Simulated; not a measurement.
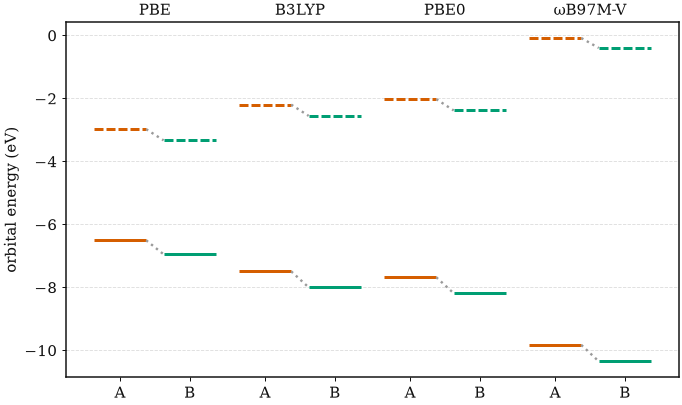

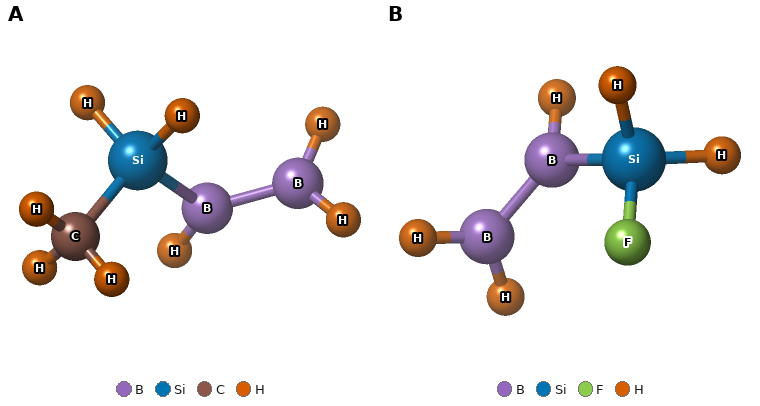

One change: A, CH₈B₂Si (SMILES BB[SiH2]C), becomes B, B₂SiH₅F (SMILES BB[SiH2]F). CH₃ on Si is replaced by F. HOMO (solid) and LUMO (dashed) computed in def2-TZVPP at PBE0-D4/def2-TZVP geometries, both minima by their frequencies, gas phase.

What does the change do to HOMO and LUMO?

PBE: the HOMO falls by 0.44 eV, the LUMO falls by 0.36 eV, and the separation goes from 3.53 to 3.62 eV. B3LYP: the HOMO falls by 0.51 eV, the LUMO falls by 0.36 eV, and the separation goes from 5.30 to 5.45 eV. PBE0: the HOMO falls by 0.51 eV, the LUMO falls by 0.36 eV, and the separation goes from 5.66 to 5.81 eV. ωB97M-V: the HOMO falls by 0.52 eV, the LUMO falls by 0.32 eV, and the separation goes from 9.75 to 9.95 eV.

Do the functionals agree on the effect?

They agree on the direction for both levels; the HOMO shift lies between −0.52 and −0.44 eV and the LUMO shift between −0.36 and −0.32 eV, while the separations themselves differ by up to 6.3 eV between functionals.

Known limits of this run: one conformer of each flexible molecule.
